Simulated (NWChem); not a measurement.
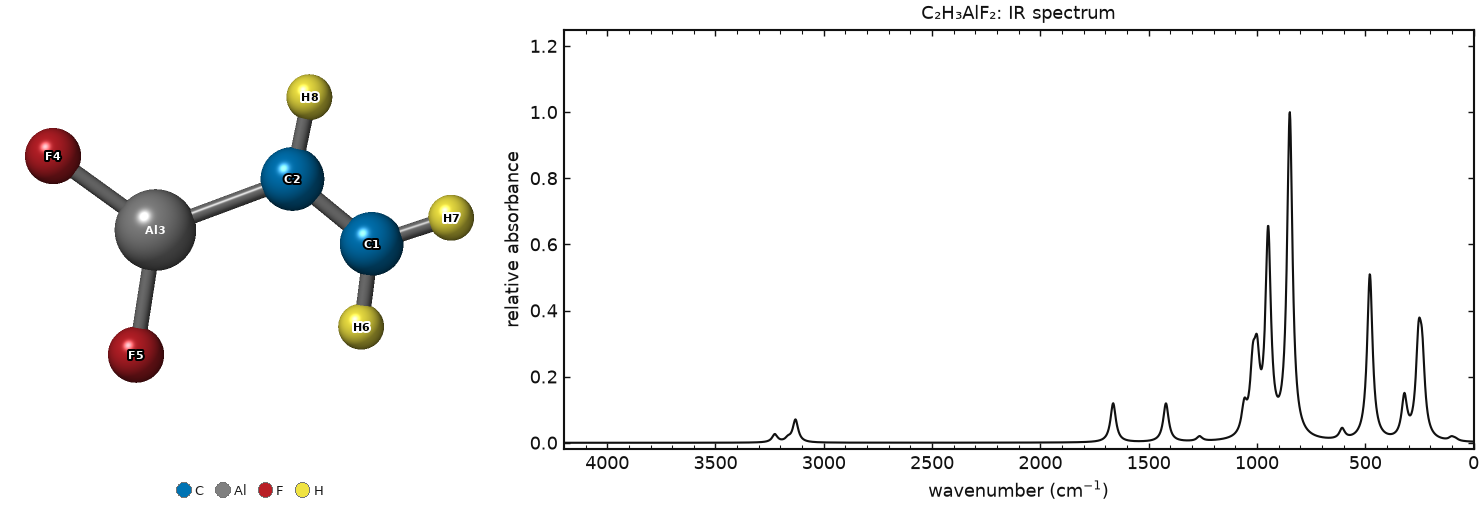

Infrared spectrum of C₂H₃AlF₂, SMILES C=[CH][Al]([F])[F], singlet. Unscaled harmonic wavenumbers and double-harmonic intensities, PBE0/def2-SVP, NWChem 7.3.0, at a geometry relaxed at this level, isolated molecule. Lorentzian lines of 30 cm⁻¹ full width. Close modes add up in the curve.

**Which lines are the most intense?**

848.5 cm⁻¹ (164.0 km/mol), 948.2 cm⁻¹ (102.0 km/mol) and 478.8 cm⁻¹ (84.2 km/mol).

**List the modes.**

| cm⁻¹ | km/mol |
| --- | --- |
| 83.6 | 1.0 |
| 101.4 | 1.8 |
| 237.2 | 35.2 |
| 253.7 | 43.9 |
| 319.4 | 20.9 |
| 478.8 | 84.2 |
| 606.9 | 5.3 |
| 848.5 | 164.0 |
| 948.2 | 102.0 |
| 999.9 | 32.5 |
| 1018.9 | 30.1 |
| 1058.4 | 13.9 |
| 1264.9 | 2.4 |
| 1420.2 | 19.5 |
| 1663.9 | 19.7 |
| 3130.6 | 11.4 |
| 3165.2 | 1.8 |
| 3226.0 | 4.1 |

Known limits of this run: double-zeta basis; one conformer of a flexible molecule.

Timing: the NWChem run behind this (8 atoms in its input) took 4.7 min of wall time on one thread of Intel Xeon Platinum 8259CL (Skylake/Cascade Lake). Command: `nwchem m1.nw > m1.out`. The host was shared, so the time is rough.
